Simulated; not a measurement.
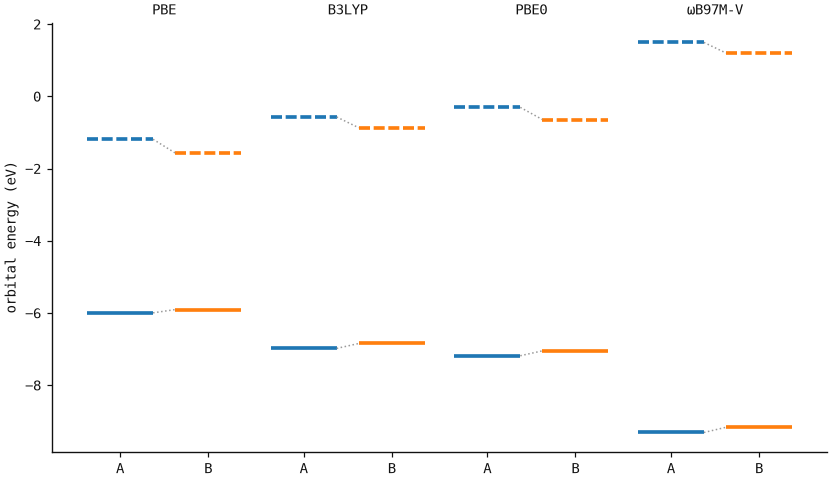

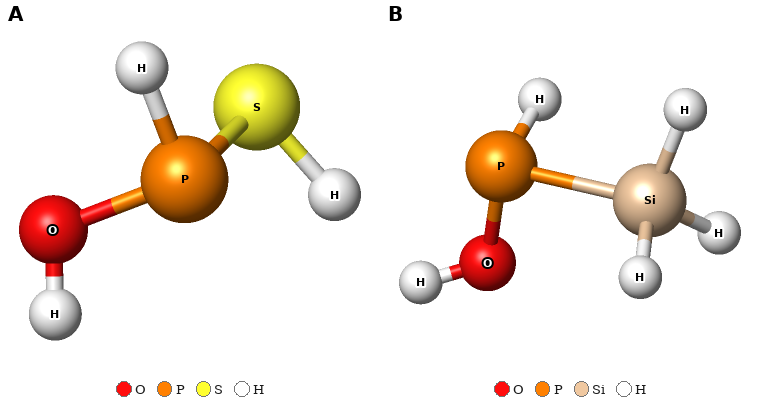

One change: A, PH₃SO (SMILES OPS, trivalent P–OH tautomer), becomes B, SiPH₅O (SMILES OP[SiH3], trivalent P–OH tautomer). SH on P is replaced by SiH₃. HOMO (solid) and LUMO (dashed) computed in def2-TZVPP at PBE0-D4/def2-TZVP geometries, both minima by their frequencies, gas phase. Empty levels above zero depend strongly on the basis.

Question: What does the change do to HOMO and LUMO?

Answer: PBE: the HOMO rises by 0.09 eV, the LUMO falls by 0.38 eV, and the separation goes from 4.81 to 4.34 eV. B3LYP: the HOMO rises by 0.14 eV, the LUMO falls by 0.30 eV, and the separation goes from 6.41 to 5.98 eV. PBE0: the HOMO rises by 0.13 eV, the LUMO falls by 0.34 eV, and the separation goes from 6.88 to 6.41 eV. ωB97M-V: the HOMO rises by 0.14 eV, the LUMO falls by 0.29 eV, and the separation goes from 10.80 to 10.37 eV.

Question: Do the functionals agree on the effect?

Answer: They agree on the direction for both levels; the HOMO shift lies between 0.09 and 0.14 eV and the LUMO shift between −0.38 and −0.29 eV, while the separations themselves differ by up to 6.0 eV between functionals.
